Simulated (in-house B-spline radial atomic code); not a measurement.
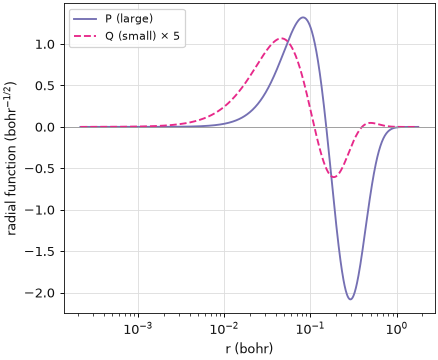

Pu⁴⁹⁺ (Z = 94, 45 electrons); electrons: [Ar] 3d10 4s2 4p5 4d9 5g1 (open shells shared over both j by 2j + 1). Level of theory: Dirac-Hartree-Fock, average of configuration, Fermi nucleus, basis-set limit. Computed with an in-house B-spline radial code.

The plot shows the large and small radial components of one occupied spinor.

> Which spinor (n, l, j) is it?

It is 4d3/2. The spinor has κ = 2: the large component has l = 2 and 1 radial node (r = 0.153 bohr), the small one has l = 1. The small component carries 0.39 % of the norm; ⟨r⟩ = 0.301 bohr and the eigenvalue is −2932 eV. The nodes of P give n − l − 1 and its extent picks the shell; Q has as many nodes as P for κ < 0 and one more for κ > 0.

The calculation behind this took 0.82 s of wall time on one thread (processor not recorded).
